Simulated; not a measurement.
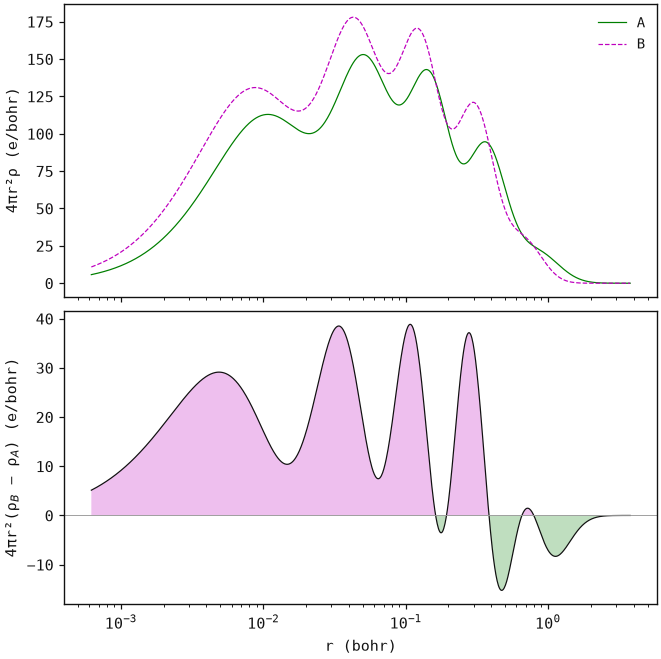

Two nuclei with the same 73 electrons, [Xe] 4f14 5d5 (high spin), were computed: Pa¹⁸⁺; Tl⁸⁺. Method: scalar-relativistic Kohn-Sham, LDA (Slater exchange, Perdew-Wang correlation), spin-polarised, spherical densities, finite nucleus; computed with the in-house radial solver.

The plot shows both radial densities and the radial density of run B less that of run A; on the logarithmic r axis, areas aren't charges.

> Which run is A and which is B? Where does the charge move?

A is Tl⁸⁺; B is Pa¹⁸⁺. B holds 8.0 electrons more than A where the difference is positive (most at r = 0.11 bohr) and 8.0 electrons fewer where it is negative (most at r = 0.47 bohr), with no net change. The larger nuclear charge draws every shell in.

Timing: two timed runs behind this took 0.26 s of wall time each, on one thread (processor not recorded).
